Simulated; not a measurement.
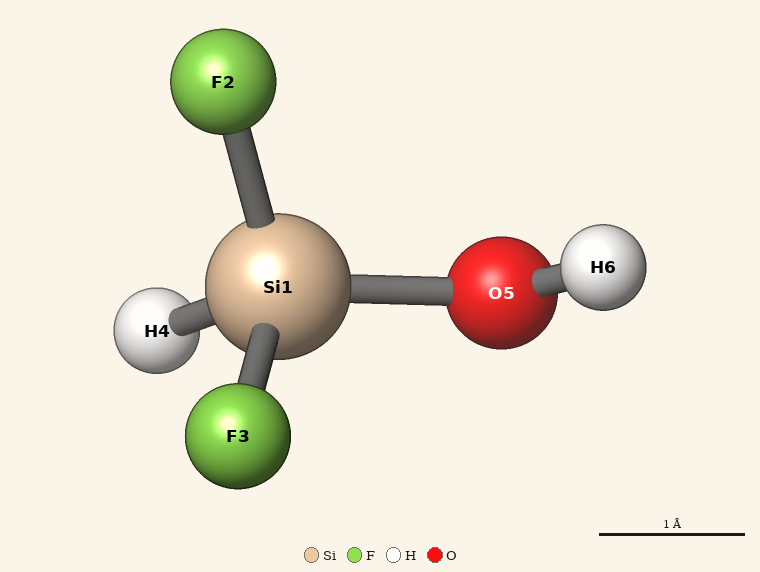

Atoms carry their numbers in the input. The geometry was computed by an optimisation with PBE0-D4/def2-TZVP.

What are the angles F2–Si1–F3, F2–Si1–H4, F2–Si1–O5, H4–Si1–O5, Si1–O5–H6?

```json
{"angle": "F2–Si1–F3", "degrees": "105.5"}
{"angle": "F2–Si1–H4", "degrees": "110.2"}
{"angle": "F2–Si1–O5", "degrees": "111.2"}
{"angle": "H4–Si1–O5", "degrees": "108.6"}
{"angle": "Si1–O5–H6", "degrees": "120.8"}
```

Time and hardware: the PBE0-D4/def2-TZVP relaxation behind this (6 atoms in its input) took 5.5 s (wall time) on 4 threads of Arm Neoverse V2. The host was shared with other jobs. The program was a development build.
